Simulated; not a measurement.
## Single-point calculation of Mo

- system: Mo (P4/mmm, 1 atom in the cell)
- method: DFT PBE, scalar-relativistic, plane waves, PAW, no spin polarisation

The structure was made by swapping elements on the sites of another compound; it need not be a known phase. It belongs to a series of runs on one base structure; here: P type (P4/mmm, No. 123). Figures and captions count atoms from 1; the log counts them from 0 in places.

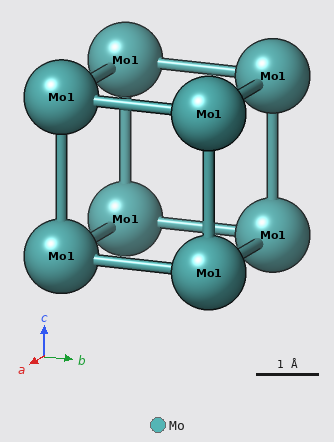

**Figure 1.** The input geometry (ball-and-stick view of the cell of the calculation, seen slightly off an axis; atoms are numbered from 1 in the order of the input). Near neighbours in the crystal (not all of them lie inside the picture): Mo has 6 Mo at 2.62 to 2.69 Å.

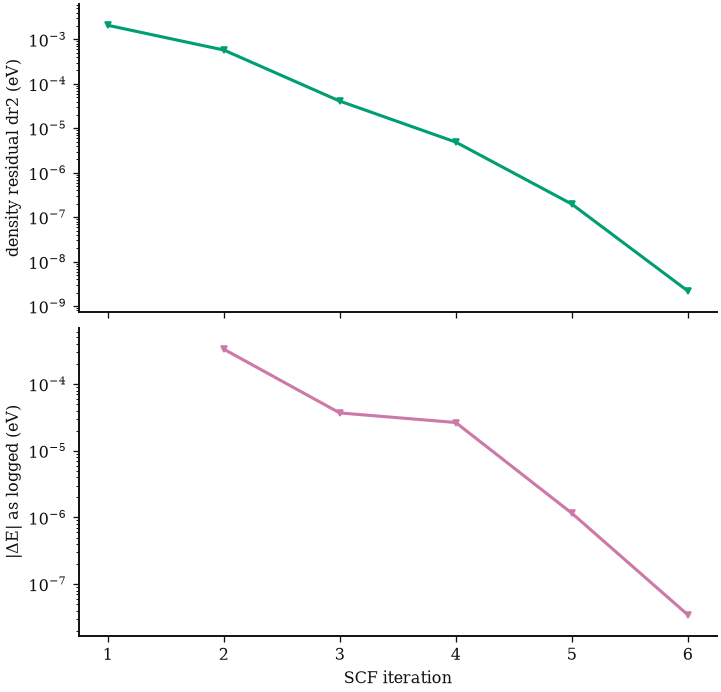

**Figure 2.** Convergence of the self-consistent field: density residual dr2 and size of the energy change against the SCF iteration. The residual falls at every step.

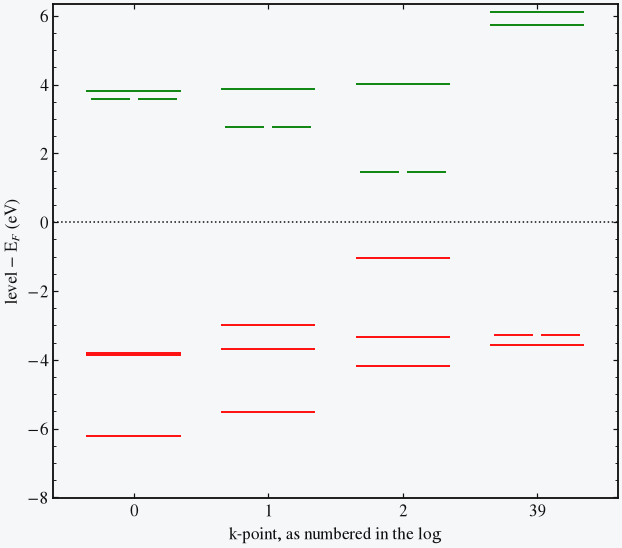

**Figure 3.** Kohn–Sham levels near the Fermi level (dotted) at the few k-points that the log prints; levels within 0.02 eV of each other stand side by side. The system is metallic on the full mesh.

The input that produced these results follows, with the program's output.

**The input**
```yaml
crystal:
  lattice:
    - [2.6217679242, 0.0, 0.0]
    - [0.0, 2.6217679242, 0.0]
    - [0.0, 0.0, 2.6862521763]
  atoms:
    - { symbol: Mo, position: [0.0, 0.0, 0.0] }
basis:
  ecutwfc: 420
kpoints:
  mp_grid: { grid: [6, 6, 6] }
hamiltonian:
  xc: pbe
scf:
  occupations: { method: gaussian, width: 0.1 }
  lower_state_search: "off"
output:
  forces: true
  stress: true
  eigenvalues: true
```

**Log**
```
Engine: dft, aarch64-unknown-linux-gnu
Pseudopotentials: kind: paw
Pseudopotential: Mo, paw, valence charge 14, recommended cutoff 420 eV (normal), Mo.paw
Functional definition: PBE
  parameter kappa = 0.804
  parameter beta = 0.06672455060314922
  exchange = pbe_x(kappa = kappa, mu = beta*pi^2/3)
  correlation = pbe_c(beta = beta)
Crystal: 1 atoms, lattice volume = 18.464 Å³
Basis set: ecut = 420 eV, 365 PW (Γ), exchange–correlation on 36×36×36 points (8 copies of the dense FFT grid, shifted against one another)
Bands: 11, of which v1, the nominal top of the filled ones, is band 7 counted from 1 (6 counted from 0)
Symmetry: 16 space group operations
Space group: P4/mmm (ITA 123), of the structure as read, at distance tolerance 2.6e-5 Å
k-points: 40 of 216
Non-local potential: Mo, projectors of the file, l = 0: 3, l = 1: 2, l = 2: 2, l = 3: 1
PAW form: soft (Blöchl's): semilocal exchange-correlation on the pseudo side does not see the compensation charge
PAW one-centre angular grid: Mo, 590 points (default); XC on 64 Gauss nodes
Initial density: superposition of atomic densities (neutral atoms: chi_scale 0, normalization atom), corrected by the library's trained network
Initial wavefunctions: pseudopotential atomic-orbital guess
Functional: x = pbe(κ = 0.804, μ = 0.2195149727645171), c = pbe(β = 0.06672455060314922)
SCF iter   1: F=—  HF=-4954.907060 eV  |F-HF|=—  |Δ(HF+E_count)|=         —  Δρ=4.21e-3  dr2=2.08e-3  ethr=1.77e-3  ⟨swp⟩=5.0  Hψ=2559  notcnv=0
preconditioner: auto → none  [metal: Δε(μ)=0.053 eV  Ē_g=6.880 eV  σ=0.100 eV  W_gap=0.29  n_scr=6 (ndim 8)  ℏωp=21.2 eV  f_vac=0.000  D(μ)=2.05/eV (n_scr^D=26)  sad-step TF]
SCF iter   2: F=—  HF=-4954.906726 eV  |F-HF|=—  |Δ(HF+E_count)|=   3.34e-4  Δρ=2.16e-3  dr2=5.78e-4  ethr=1.49e-5  ⟨swp⟩=1.8  Hψ=843  notcnv=0
SCF iter   3: F=—  HF=-4954.906762 eV  |F-HF|=—  |Δ(HF+E_count)|=   3.69e-5  Δρ=4.84e-4  dr2=4.10e-5  ethr=4.13e-6  ⟨swp⟩=2.2  Hψ=540  notcnv=0
SCF iter   4: F=—  HF=-4954.906789 eV  |F-HF|=—  |Δ(HF+E_count)|=   2.65e-5  Δρ=1.47e-4  dr2=4.91e-6  ethr=2.93e-7  ⟨swp⟩=2.0  Hψ=683  notcnv=0
SCF iter   5: F=—  HF=-4954.906788 eV  |F-HF|=—  |Δ(HF+E_count)|=   1.16e-6  Δρ=3.32e-5  dr2=1.98e-7  ethr=3.51e-8  ⟨swp⟩=2.3  Hψ=577  notcnv=0
SCF iter   6: F=-4954.906788 eV  HF=-4954.906788 eV  |F-HF|=1.02e-9  |Δ(HF+E_count)|=   3.47e-8  Δρ=3.72e-6  dr2=2.20e-9  ethr=7.14e-10  ⟨swp⟩=4.6  Hψ=1512  notcnv=0
SCF 1 converged in 6 iterations: F = -4954.906788 eV  dr2 = 2.20e-9
  greatest PAW one-centre occupation: 0.998 electrons in one spin orbital (limit 2), on the Mo atom at site 0 (counted from 0), in its partial waves of l = 0
SCF converged after 6 iterations
Free energy (F): -4954.906788 eV
Harris-Foulkes:  -4954.906788 eV  (|F-HF|=1.02e-9)
Internal energy: -4954.896530 eV  (E = F + TS)
E sigma→0 (E₀):  -4954.901659 eV
Entropy (-TS):   -0.010258 eV (-10.258 meV/atom)
Fermi energy:    17.132613 eV
--- Per-component energies (eV) ---
  E_band       = -104.933045
  E_kinetic    = 439.494278
  E_local      = -964.071068  (includes V_loc(G=0)·N_el)
  E_nonlocal   = 144.736849
  E_hartree    = 323.387841
  E_xc         = -182.107275
  E_vxc        = -227.155744  (∫ρ·V_xc dr)
  E_paw        = -3201.785687  (= ΣΔE_a)
  E_vpaw       = -144.711696  (= ΣTr[D̂ρ^β])
  E_aug_tail   = 0.000045  (compensation charges beyond the density's cutoff)
  E_ewald      = -1514.551513
  E_smearing   = -0.010258  (= −TS)
  E_closure    = 0.000000  (closes the sum)
  Σ components = -4954.906788   (vs F -4954.906788, Δ=0.00e0)
--- Forces (eV/Å), atoms counted from 1 ---
  atom   1  Mo    -0.00000000     0.00000000     0.00000000
  max |Σ_I F_I| component: 1.23e-31 eV/Å
--- Stress (GPa, compression-positive) ---
       -6.531713       0.000000       0.000000
        0.000000      -6.531713       0.000000
        0.000000       0.000000     -13.867560
  P = ⅓ Tr σ = -8.9770 GPa (-89.770 kbar)
--- Band table (eV; the first three rows and the last of 40) ---
  k-point 0: bands = ["-43.8687", "-17.3332", "-17.1898", "-17.1898", "10.9105", "13.2690", "13.3426", "20.7142", "20.7142", "20.9480", "31.6373"]
  k-point 1: bands = ["-43.8346", "-17.6263", "-17.1655", "-17.1655", "11.6117", "13.4391", "14.1323", "19.8987", "19.8987", "21.0103", "28.9153"]
  k-point 2: bands = ["-43.7657", "-18.1848", "-17.1165", "-17.1165", "12.9414", "13.8042", "16.1058", "18.5931", "18.5931", "21.1375", "25.9336"]
  k-point 39: bands = ["-43.3889", "-18.2174", "-18.2174", "-18.0863", "13.5665", "13.8518", "13.8518", "22.8709", "23.2468", "25.0246", "29.0876"]
```

**Summary**

```csv
quantity,value
outcome,converged
space group (tolerance 0.01 Å),P4/mmm (123)
electrons treated,14
free energy,−4954.9068 eV
Fermi energy,17.133 eV
gap on the k-point mesh,none (metallic)
pressure,−8.98 GPa
largest force (length of the vector),under 0.001 eV/Å
hardware,"1 thread of an Arm (aarch64) CPU, shared host"
wall time,1.2 s
peak memory,0.25 GiB
```
